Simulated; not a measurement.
# 1T-BiSCl monolayer from above and from the side

1T-BiSCl monolayer; a = 4.015 Å in the plane. Cell and atoms were relaxed with PBE with D3(BJ) dispersion.

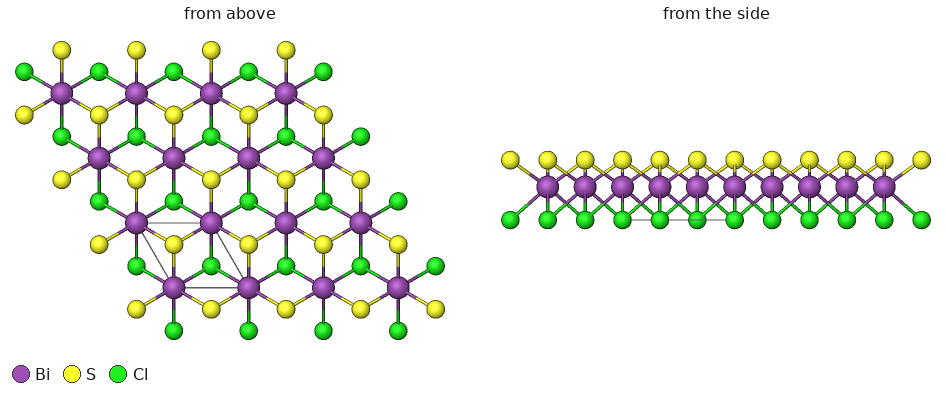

From bottom to top the planes hold Cl, Bi, S, and the layer measures 3.22 Å from the lowest to the highest nuclei. Around each Bi lie three S and three Cl, at the corners of a distorted octahedron, three at 2.73 Å and three at 2.92 Å. Seen from above, the upper and lower neighbours of Bi show at different places, turned by about 60°, which tells the octahedron from a prism.

Measured cost: 38 s on 2 threads of Intel Xeon 6975P-C (Granite Rapids), shared host (cell relaxation, PBE-D3(BJ), BiSCl, 3 atoms, k-mesh 12×12×1, cutoff 420 eV).
